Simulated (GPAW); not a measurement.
## Run report: CH6B2, property calculation

- system: CH6B2
- method: PBE/dzp, RKS, scalar-relativistic datasets (GPAW 26.7.0)

The geometry comes from this level: GFN2-xTB.

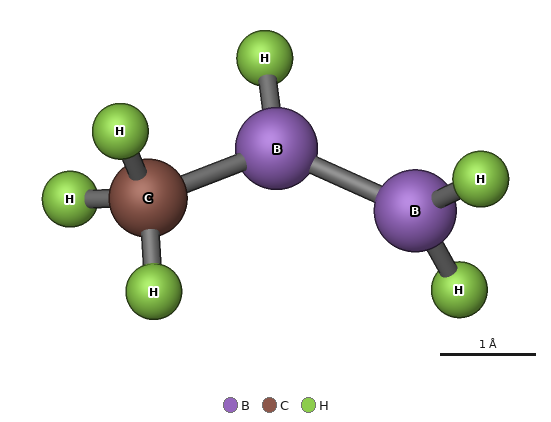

Figure 1. The structure (ball-and-stick view, seen at a tilt). Bond lengths as drawn: B–B 1.62 Å, B–C 1.58 Å, B–H 1.17 to 1.18 Å and C–H 1.09 Å.

### Results in brief

- outcome: converged
- energy relative to the program's reference atoms: −40.7201 eV
- basis functions: 69
- largest force: 1.424 eV/Å
- HOMO: −6.77 eV
- LUMO: −2.46 eV
- dipole moment: 0.73 D
- hardware: 1 thread of AMD EPYC (Zen 5), 64 GiB of memory available, shared host
- wall time: 7.3 s
- peak memory: 0.7 GiB

### Input (calc.py)
```python
import numpy as np
from ase import Atoms
from ase.units import Debye
from gpaw import GPAW

molecule = Atoms(['B', 'B', 'C', 'H', 'H', 'H', 'H', 'H', 'H'],
    positions=[[ -0.660340,   0.793440,  -1.217020],
               [  0.314440,   0.494020,   0.046380],
               [  0.296510,  -0.843040,   0.895940],
               [ -0.383850,   0.492300,  -2.317730],
               [ -1.689980,   1.347700,  -1.110710],
               [  1.132010,   1.274250,   0.385690],
               [ -0.574200,  -1.475210,   0.738420],
               [  1.174040,  -1.427300,   0.614830],
               [  0.391370,  -0.656150,   1.964210]])
molecule.center(vacuum=4.5)

gpaw_calc = GPAW(mode='lcao', basis='dzp', h=0.18, xc='PBE', maxiter=150, txt='-')
molecule.calc = gpaw_calc

energy = molecule.get_potential_energy()
print(f'Energy = {energy:.5f} eV')
forces = molecule.get_forces()
print('Forces (eV/Ang)')
for symbol, f in zip(molecule.symbols, forces):
    print(f'{symbol:2} {f[0]:9.4f} {f[1]:9.4f} {f[2]:9.4f}')
dipole = molecule.get_dipole_moment() / Debye
print(f'Dipole                  {np.linalg.norm(dipole):.3f} D')
homo, lumo = gpaw_calc.get_homo_lumo()
print(f'HOMO: {homo:.3f} eV')
print(f'LUMO: {lumo:.3f} eV')
print(f'Gap = {lumo - homo:.3f} eV')
```

Launch command:
```bash
python calc.py > calc.log
```

### Output
```
__  _  _
 | _ |_)|_||  |
 |__||  | ||/\| - 26.7.0

units:  Angstrom and eV
cores:  1
OpenMP: False

Versions:
  Python: 3.12.14
  ASE:    3.29.0
  Numpy:  2.5.5
  Scipy:  1.18.1
  Libxc:  7.0.0

        _gpaw.cpython-312-x86_64-linux-gnu.so

Input parameters:
  mode=LCAO(),
  basis={'default': 'dzp'},
  h=0.18,
  maxiter=150,
  xc=XC(name='PBE')
        .----------------------------.
       /|                            |
      / |                            |
     /  |                            |
    /   |                            |
   /    |                            |
  /     |                            |
 *      |                            |
 |      |                            |
 |      |           H                |
 |      |              H             |
 |      |        H  CBH              |
 |      |       H  B                 |
 |      |                            |
 |      |          H                 |
 |      |                            |
 |      .----------------------------.
 |     /                            /
 |    /                            /
 |   /                            /
 |  /                            /
 | /                            /
 |/                            /
 *----------------------------*

Atoms  # Å, Bohr magnetons
|   | symbol |        x |        y |        z |    initial magnetic moments |
|---|--------|----------|----------|----------|-----------------------------|
| 0 |      B | 5.529640 | 6.768650 | 5.600710 | ( 0.0000,  0.0000,  0.0000) |
| 1 |      B | 6.504420 | 6.469230 | 6.864110 | ( 0.0000,  0.0000,  0.0000) |
| 2 |      C | 6.486490 | 5.132170 | 7.713670 | ( 0.0000,  0.0000,  0.0000) |
| 3 |      H | 5.806130 | 6.467510 | 4.500000 | ( 0.0000,  0.0000,  0.0000) |
| 4 |      H | 4.500000 | 7.322910 | 5.707020 | ( 0.0000,  0.0000,  0.0000) |
| 5 |      H | 7.321990 | 7.249460 | 7.203420 | ( 0.0000,  0.0000,  0.0000) |
| 6 |      H | 5.615780 | 4.500000 | 7.556150 | ( 0.0000,  0.0000,  0.0000) |
| 7 |      H | 7.364020 | 4.547910 | 7.432560 | ( 0.0000,  0.0000,  0.0000) |
| 8 |      H | 6.581350 | 5.319060 | 8.781940 | ( 0.0000,  0.0000,  0.0000) |

Unit cell  # Å
| periodic |         x |         y |         z |   lengths |    angles |
|----------|-----------|-----------|-----------|-----------|-----------|
|       no | 11.864020 |  0.000000 |  0.000000 | 11.864020 | 90.000000 |
|       no |  0.000000 | 11.822910 |  0.000000 | 11.822910 | 90.000000 |
|       no |  0.000000 |  0.000000 | 13.281940 | 13.281940 | 90.000000 |

Number of symmetries: 1
Symmetry operations  # r_c * U_cc + t_c -> r_c
|   | kind |            matrix            |
|---|------|------------------------------|
| 0 |  E   |  1, 0, 0,  0, 1, 0,  0, 0, 1 |

BZ-sampling:
  Number of BZ points: 1
  Number of IBZ points: 1

  Monkhorst-Pack size: [1, 1, 1]
  Monkhorst-Pack shift: [0, 0, 0]

K-points  # in reciprocal-cell coordinates
|   |                                coordinates |     weight |
|---|--------------------------------------------|------------|
| 0 | (  0.00000000,   0.00000000,   0.00000000) | 1.00000000 |

basis functions: 69
Spin-components: 1 (collinear spins)
Bands:           14
Projectors:      33
Spin-degeneracy: 2
Datatype:        <class 'float'>

  Storage: CPU
  Wave functions: 7_728 bytes (7_728 per core)

Parallelization:
  kpt:    1
  domain: 1
  band:   1

Density:
  Valence electrons: 16.0
  Components: 1
  Grid points: [64 64 72]
  Charge: 0.0  # |e|

Potential:
  Grid points: [64 64 72]

species:
  B:
    name:    Boron
    Z:       5.0
    valence: 3
    core:    2
    charge:  0.0  # [|e|]
    file:    B.PBE.gz
    compensation charges:
      type: gauss
      rc: 0.20  # [Å]
      lmax: 2
    cutoffs:
      filter: 1.14  # [Å]
      core: 1.38  # [Å]
    projectors
    | kind |    occ | energy [eV] | rcut [Å] |
    |------|--------|-------------|----------|
    |   2s |  2.000 |      -9.443 |    0.635 |
    |   2p |  1.000 |      -3.606 |    0.635 |
    |    s |        |      17.768 |    0.635 |
    |    p |        |      23.605 |    0.635 |
    |    d |        |       0.000 |    0.635 |

    LCAO basis set for B:
      Name: dzp
      File: B.dzp.basis.gz
      Number of radial functions: 5
      Number of spherical harmonics: 13
        l=0, rc=6.6719 Bohr: 2s-sz confined orbital
        l=1, rc=8.2188 Bohr: 2p-sz confined orbital
        l=0, rc=3.7500 Bohr: 2s-dz split-valence wave
        l=1, rc=4.6094 Bohr: 2p-dz split-valence wave
        l=2, rc=8.2188 Bohr: d-type Gaussian polarization
      Number of RI-basis functions 0

  C:
    name:    Carbon
    Z:       6.0
    valence: 4
    core:    2
    charge:  0.0  # [|e|]
    file:    C.PBE.gz
    compensation charges:
      type: gauss
      rc: 0.20  # [Å]
      lmax: 2
    cutoffs:
      filter: 1.14  # [Å]
      core: 1.14  # [Å]
    projectors
    | kind |    occ | energy [eV] | rcut [Å] |
    |------|--------|-------------|----------|
    |   2s |  2.000 |     -13.751 |    0.635 |
    |   2p |  2.000 |      -5.284 |    0.635 |
    |    s |        |      13.461 |    0.635 |
    |    p |        |      21.927 |    0.635 |
    |    d |        |       0.000 |    0.635 |

    LCAO basis set for C:
      Name: dzp
      File: C.dzp.basis.gz
      Number of radial functions: 5
      Number of spherical harmonics: 13
        l=0, rc=5.5469 Bohr: 2s-sz confined orbital
        l=1, rc=6.6719 Bohr: 2p-sz confined orbital
        l=0, rc=3.0312 Bohr: 2s-dz split-valence wave
        l=1, rc=3.7500 Bohr: 2p-dz split-valence wave
        l=2, rc=6.6719 Bohr: d-type Gaussian polarization
      Number of RI-basis functions 0

  H:
    name:    Hydrogen
    Z:       1.0
    valence: 1
    core:    0
    charge:  0.0  # [|e|]
    file:    H.PBE.gz
    compensation charges:
      type: gauss
      rc: 0.15  # [Å]
      lmax: 2
    cutoffs:
      filter: 0.85  # [Å]
      core: 0.53  # [Å]
    projectors
    | kind |    occ | energy [eV] | rcut [Å] |
    |------|--------|-------------|----------|
    |   1s |  1.000 |      -6.494 |    0.476 |
    |    s |        |      20.717 |    0.476 |
    |    p |        |       0.000 |    0.476 |

    LCAO basis set for H:
      Name: dzp
      File: H.dzp.basis.gz
      Number of radial functions: 3
      Number of spherical harmonics: 5
        l=0, rc=6.4219 Bohr: 1s-sz confined orbital
        l=0, rc=3.6094 Bohr: 1s-dz split-valence wave
        l=1, rc=6.4219 Bohr: p-type Gaussian polarization
      Number of RI-basis functions 0

Reference energy: -2441.548223  # eV

eigensolver:
  <gpaw.new.lcao.eigensolver.LCAOEigensolver object at 0x752757d90b90>
density mixing:
  MSR1-Mixer
  Pratt-step length: 0.05
  Maximum mixing coefficient: 0.75
  Old densities: 10
  SVD Regularization: 0.005
  Good broyden scale: 1.0
  Trust region scale: 1.0
  Backstep threshold: 4.0
  History deletion threshold: 6.0
  Fourier metric: weight=20.0, sigma=0.015

occupation numbers:
  # Zero width

FastPoissonSolver using
    Stencil: 6*3+1=19 point O(h^6) finite-difference Laplacian
    FFT axes: []
    FST axes: [np.int64(0), np.int64(1), np.int64(2)]

xc functional:
  name: PBE with 2 nearest neighbor stencil
interpolation: tri-quintic # 5. degree polynomial

        .----------------------------.
       /|                            |
      / |                            |
     /  |                            |
    /   |                            |
   /    |                            |
  /     |                            |
 *      |                            |
 |      |                            |
 |      |           H                |
 |      |              H             |
 |      |        H  CBH              |
 |      |       H  B                 |
 |      |                            |
 |      |          H                 |
 |      |                            |
 |      .----------------------------.
 |     /                            /
 |    /                            /
 |   /                            /
 |  /                            /
 | /                            /
 |/                            /
 *----------------------------*

Atoms  # Å, Bohr magnetons
|   | symbol |        x |        y |        z |    initial magnetic moments |
|---|--------|----------|----------|----------|-----------------------------|
| 0 |      B | 5.529640 | 6.768650 | 5.600710 | ( 0.0000,  0.0000,  0.0000) |
| 1 |      B | 6.504420 | 6.469230 | 6.864110 | ( 0.0000,  0.0000,  0.0000) |
| 2 |      C | 6.486490 | 5.132170 | 7.713670 | ( 0.0000,  0.0000,  0.0000) |
| 3 |      H | 5.806130 | 6.467510 | 4.500000 | ( 0.0000,  0.0000,  0.0000) |
| 4 |      H | 4.500000 | 7.322910 | 5.707020 | ( 0.0000,  0.0000,  0.0000) |
| 5 |      H | 7.321990 | 7.249460 | 7.203420 | ( 0.0000,  0.0000,  0.0000) |
| 6 |      H | 5.615780 | 4.500000 | 7.556150 | ( 0.0000,  0.0000,  0.0000) |
| 7 |      H | 7.364020 | 4.547910 | 7.432560 | ( 0.0000,  0.0000,  0.0000) |
| 8 |      H | 6.581350 | 5.319060 | 8.781940 | ( 0.0000,  0.0000,  0.0000) |

Unit cell  # Å
| periodic |         x |         y |         z |   lengths |    angles |
|----------|-----------|-----------|-----------|-----------|-----------|
|       no | 11.864020 |  0.000000 |  0.000000 | 11.864020 | 90.000000 |
|       no |  0.000000 | 11.822910 |  0.000000 | 11.822910 | 90.000000 |
|       no |  0.000000 |  0.000000 | 13.281940 | 13.281940 | 90.000000 |

Number of symmetries: 1
Symmetry operations  # r_c * U_cc + t_c -> r_c
|   | kind |            matrix            |
|---|------|------------------------------|
| 0 |  E   |  1, 0, 0,  0, 1, 0,  0, 0, 1 |

BZ-sampling:
  Number of BZ points: 1
  Number of IBZ points: 1

  Monkhorst-Pack size: [1, 1, 1]
  Monkhorst-Pack shift: [0, 0, 0]

K-points  # in reciprocal-cell coordinates
|   |                                coordinates |     weight |
|---|--------------------------------------------|------------|
| 0 | (  0.00000000,   0.00000000,   0.00000000) | 1.00000000 |

basis functions: 69
Spin-components: 1 (collinear spins)
Bands:           14
Projectors:      33
Spin-degeneracy: 2
Datatype:        <class 'float'>

  Storage: CPU
  Wave functions: 7_728 bytes (7_728 per core)

Parallelization:
  kpt:    1
  domain: 1
  band:   1

Density:
  Valence electrons: 16.0
  Components: 1
  Grid points: [64 64 72]
  Charge: 0.0  # |e|

Potential:
  Grid points: [64 64 72]

species:
  B:
    name:    Boron
    Z:       5.0
    valence: 3
    core:    2
    charge:  0.0  # [|e|]
    file:    B.PBE.gz
    compensation charges:
      type: gauss
      rc: 0.20  # [Å]
      lmax: 2
    cutoffs:
      filter: 1.14  # [Å]
      core: 1.38  # [Å]
    projectors
    | kind |    occ | energy [eV] | rcut [Å] |
    |------|--------|-------------|----------|
    |   2s |  2.000 |      -9.443 |    0.635 |
    |   2p |  1.000 |      -3.606 |    0.635 |
    |    s |        |      17.768 |    0.635 |
    |    p |        |      23.605 |    0.635 |
    |    d |        |       0.000 |    0.635 |

    LCAO basis set for B:
      Name: dzp
      File: B.dzp.basis.gz
      Number of radial functions: 5
      Number of spherical harmonics: 13
        l=0, rc=6.6719 Bohr: 2s-sz confined orbital
        l=1, rc=8.2188 Bohr: 2p-sz confined orbital
        l=0, rc=3.7500 Bohr: 2s-dz split-valence wave
        l=1, rc=4.6094 Bohr: 2p-dz split-valence wave
        l=2, rc=8.2188 Bohr: d-type Gaussian polarization
      Number of RI-basis functions 0

  C:
    name:    Carbon
    Z:       6.0
    valence: 4
    core:    2
    charge:  0.0  # [|e|]
    file:    C.PBE.gz
    compensation charges:
      type: gauss
      rc: 0.20  # [Å]
      lmax: 2
    cutoffs:
      filter: 1.14  # [Å]
      core: 1.14  # [Å]
    projectors
    | kind |    occ | energy [eV] | rcut [Å] |
    |------|--------|-------------|----------|
    |   2s |  2.000 |     -13.751 |    0.635 |
    |   2p |  2.000 |      -5.284 |    0.635 |
    |    s |        |      13.461 |    0.635 |
    |    p |        |      21.927 |    0.635 |
    |    d |        |       0.000 |    0.635 |

    LCAO basis set for C:
      Name: dzp
      File: C.dzp.basis.gz
      Number of radial functions: 5
      Number of spherical harmonics: 13
        l=0, rc=5.5469 Bohr: 2s-sz confined orbital
        l=1, rc=6.6719 Bohr: 2p-sz confined orbital
        l=0, rc=3.0312 Bohr: 2s-dz split-valence wave
        l=1, rc=3.7500 Bohr: 2p-dz split-valence wave
        l=2, rc=6.6719 Bohr: d-type Gaussian polarization
      Number of RI-basis functions 0

  H:
    name:    Hydrogen
    Z:       1.0
    valence: 1
    core:    0
    charge:  0.0  # [|e|]
    file:    H.PBE.gz
    compensation charges:
      type: gauss
      rc: 0.15  # [Å]
      lmax: 2
    cutoffs:
      filter: 0.85  # [Å]
      core: 0.53  # [Å]
    projectors
    | kind |    occ | energy [eV] | rcut [Å] |
    |------|--------|-------------|----------|
    |   1s |  1.000 |      -6.494 |    0.476 |
    |    s |        |      20.717 |    0.476 |
    |    p |        |       0.000 |    0.476 |

    LCAO basis set for H:
      Name: dzp
      File: H.dzp.basis.gz
      Number of radial functions: 3
      Number of spherical harmonics: 5
        l=0, rc=6.4219 Bohr: 1s-sz confined orbital
        l=0, rc=3.6094 Bohr: 1s-dz split-valence wave
        l=1, rc=6.4219 Bohr: p-type Gaussian polarization
      Number of RI-basis functions 0

Reference energy: -2441.548223  # eV

eigensolver:
  <gpaw.new.lcao.eigensolver.LCAOEigensolver object at 0x752757c6c980>
density mixing:
  MSR1-Mixer
  Pratt-step length: 0.05
  Maximum mixing coefficient: 0.75
  Old densities: 10
  SVD Regularization: 0.005
  Good broyden scale: 1.0
  Trust region scale: 1.0
  Backstep threshold: 4.0
  History deletion threshold: 6.0
  Fourier metric: weight=20.0, sigma=0.015

occupation numbers:
  # Zero width

FastPoissonSolver using
    Stencil: 6*3+1=19 point O(h^6) finite-difference Laplacian
    FFT axes: []
    FST axes: [np.int64(0), np.int64(1), np.int64(2)]

xc functional:
  name: PBE with 2 nearest neighbor stencil
interpolation: tri-quintic # 5. degree polynomial

Initialization done in: 2.973 s

convergence criteria:
- Maximum [total energy] change in last 3 cyles: 0.0005 eV / valence electron
- Maximum integral of absolute [dens]ity change: 0.0001 electrons / valence electron
- Maximum integral of absolute [eigenst]ate change: 4e-08 eV^2 / valence electron
maximum number of iterations: 150

SCF iterations
|iter     |     time |      energy | eigst |  dens |
|---------|----------|-------------|-------|-------|
|iter:   1| 00:00:03 |  -43.659281 |      c|       |
|iter:   2| 00:00:03 |  -43.187713 |      c| -0.55 |
|iter:   3| 00:00:04 |  -40.757201 |      c| -0.58 |
|iter:   4| 00:00:04 |  -40.721345 |      c| -1.30 |
|iter:   5| 00:00:05 |  -40.719975 |      c| -1.93 |
|iter:   6| 00:00:05 |  -40.720120c|      c| -2.44 |
|iter:   7| 00:00:06 |  -40.720148c|      c| -2.95 |
|iter:   8| 00:00:06 |  -40.720148c|      c| -3.74 |
|iter:   9| 00:00:07 |  -40.720148c|      c| -4.63c|

Converged in 9 steps
SCF loop duration: 3.843 s (0.427 s/step)
Energy contributions relative to reference atoms: (reference = -2441.548223)

Energy contributions:
  Kinetic:          37.411165
  Coulomb:         -40.235057
  Zero:              0.096212
  External:          0.000000
  Xc:              -37.992468
  Entropy:           0.000000
  Spinorbit:         0.000000
  ----------------------------
  Free energy:     -40.720148
  Extrapolated:    -40.720148

dipole moment: (0.030002, -0.120427, 0.087782)  # |e|*Ang

Fermi level: -4.612
Eigenvalues  # (at kpt = [0.000, 0.000, 0.000])
| band index |      eig [eV] | occ [0-2] |
|------------|---------------|-----------|
|          0 |       -17.358 |     2.000 |
|          1 |       -12.851 |     2.000 |
|          2 |       -10.886 |     2.000 |
|          3 |        -9.841 |     2.000 |
|          4 |        -9.784 |     2.000 |
|          5 |        -8.283 |     2.000 |
|          6 |        -7.922 |     2.000 |
|          7 |        -6.769 |     2.000 |
|          8 |        -2.456 |     0.000 |
|          9 |        -1.943 |     0.000 |
|         10 |         2.490 |     0.000 |
|         11 |         3.585 |     0.000 |
|         12 |         3.660 |     0.000 |
|         13 |         3.964 |     0.000 |

Gap: 4.313 eV
Transition (v -> c):
  (s=0, k=0, n=7, [0.00, 0.00, 0.00]) -> (s=0, k=0, n=8, [0.00, 0.00, 0.00])
No difference between direct/indirect transitions
vacuum-level: 0.000  # V
Energy = -40.72015 eV

Forces  # eV/Ang
|        x |        y |        z |
|----------|----------|----------|
|  0.55706 | -0.02415 |  0.62726 |  # B    0
| -0.43272 | -1.14873 |  0.26140 |  # B    1
| -0.44296 |  0.73739 | -0.51130 |  # C    2
|  0.36290 | -0.40608 | -1.31535 |  # H    3
| -1.23765 |  0.63871 |  0.17270 |  # H    4
|  0.88273 |  0.98454 |  0.26373 |  # H    5
| -0.65009 | -0.54057 | -0.16297 |  # H    6
|  0.80464 | -0.43753 | -0.24664 |  # H    7
|  0.17615 |  0.21614 |  0.87020 |  # H    8

Force computation time: 0.205  # s
Forces (eV/Ang)
B     0.5571   -0.0241    0.6273
B    -0.4327   -1.1487    0.2614
C    -0.4430    0.7374   -0.5113
H     0.3629   -0.4061   -1.3153
H    -1.2376    0.6387    0.1727
H     0.8827    0.9845    0.2637
H    -0.6501   -0.5406   -0.1630
H     0.8046   -0.4375   -0.2466
H     0.1761    0.2161    0.8702
Dipole                  0.730 D
HOMO: -6.769 eV
LUMO: -2.456 eV
Gap = 4.313 eV
```

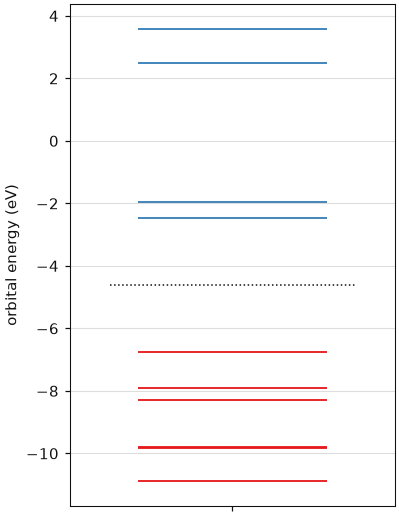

Figure 2. Orbital energies near the frontier; the dotted line parts filled from empty levels, and levels within 0.02 eV of each other stand side by side. Highest filled −6.77 eV, lowest empty −2.46 eV, 4.31 eV apart.
